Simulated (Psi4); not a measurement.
Si₂H₅: stability calculation

The run: stability calculation of Si₂H₅, multiplicity 2. Method and program: wB97X/cc-pVDZ, ROKS (Psi4 1.11).

The geometry comes from this level: PBE0-D4/def2-TZVP.

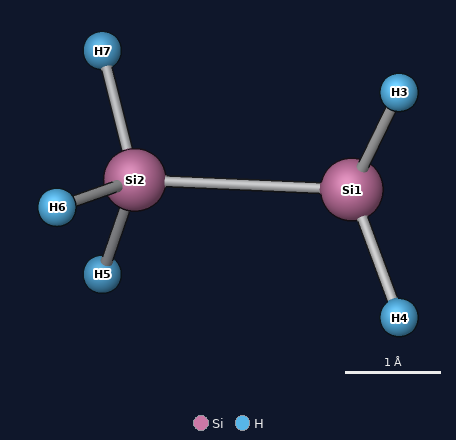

*The structure as given in the input (ball-and-stick view, seen at an oblique angle; atoms are numbered from 1 in the order of the input).*

Outcome

```tsv
quantity	value
outcome	refused by the program
hardware	1 thread of Intel Xeon (Granite Rapids), 64 GiB of memory available, shared host
```

What went wrong

Some settings of this run were drawn to be unusual or wrong (reference set to ROKS (from UKS)). The program refused the input: “psi4.driver.p4util.exceptions.ValidationError: ROHF reference for DFT is not available.”

Input (calc.py)
```python
import psi4

psi4.set_memory('1600 MB')
psi4.set_num_threads(1)
psi4.core.set_output_file('psi4.out', False)

with open('h5si2.xyz') as f:
    atoms = ''.join(f.readlines()[2:])
geom = psi4.geometry('0 2\n' + atoms + 'symmetry c1')

psi4.set_options({
    'basis': 'cc-pVDZ',
    'reference': 'rohf',
    'scf_type': 'direct',
    'stability_analysis': 'check',
})

energy_value, wavefunction = psi4.energy("wb97x", return_wfn=True)
print(f'total energy {energy_value:.8f} hartree = {energy_value * 27.211386:.5f} eV')
for k, v in sorted(psi4.core.scalar_variables().items()):
    print(f'{k:45s} {v:18.10f}')
```

File h5si2.xyz
```
7
H5Si2
Si    -0.209600    -1.361200    -0.191100
Si     0.357900     0.889200    -0.062000
H     -0.002600    -2.123900     1.070300
H     -1.573600    -1.624600    -0.725600
H      0.210000     1.502800    -1.408000
H     -0.495800     1.643100     0.898600
H      1.774900     1.006800     0.372200
```

Command:
```bash
python calc.py
```

Standard output
```
Traceback (most recent call last):
  [frames left out]
psi4.driver.p4util.exceptions.ValidationError: ROHF reference for DFT is not available.
```

Time and hardware: the Psi4 run behind this (7 atoms in its input) lasted 1.5 s of wall time on one thread of Intel Xeon 6975P-C (Granite Rapids). The machine was shared, so the time is rough.
